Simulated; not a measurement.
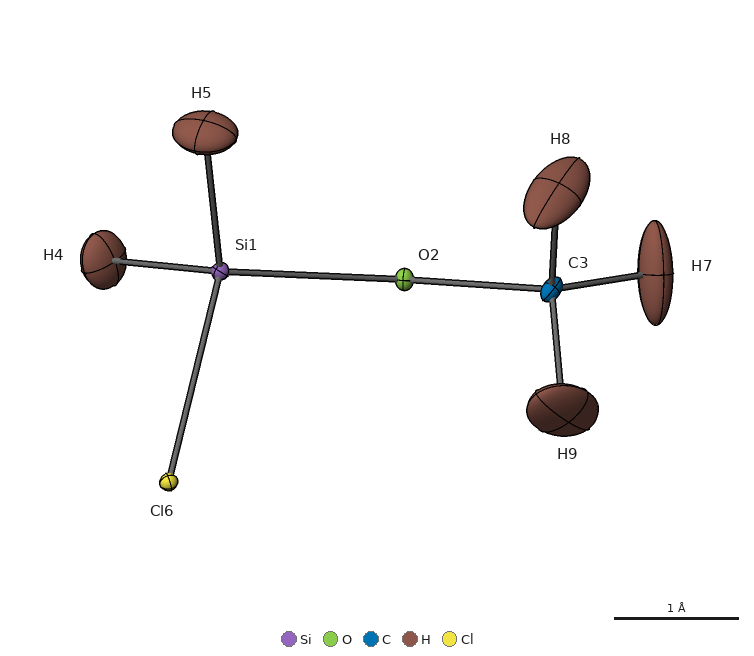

Displacement ellipsoids at the 50 % level, from the internal vibrations of the free molecule (harmonic, no overall translation or rotation; no half-axis is drawn under 0.075 Å). Vibrations computed with RKS PBE0-D4/def2-TZVP. Temperature: 0 K (zero-point motion alone).

Give the displacement parameters, one line for each set of equivalent atoms.

| atom | U_eq (Å²) | rms amplitudes (Å) |
| --- | --- | --- |
| Si1 | 0.00084 | 0.021, 0.026, 0.038 |
| O2 | 0.0021 | 0.029, 0.045, 0.059 |
| C3 | 0.0030 | 0.027, 0.043, 0.079 |
| H4 | 0.0179 | 0.091, 0.144, 0.156 |
| H5 | 0.0198 | 0.088, 0.144, 0.176 |
| Cl6 | 0.00074 | 0.012, 0.020, 0.041 |
| H7 | 0.0334 | 0.091, 0.129, 0.274 |
| H8 | 0.0342 | 0.078, 0.140, 0.277 |
| H9 | 0.0345 | 0.085, 0.166, 0.262 |

The PBE0-D4/def2-TZVP vibrational analysis behind this (9 atoms in its input) took 61 s (wall time) on 4 threads of Arm Neoverse V2. The host was shared, and the program was a development build.
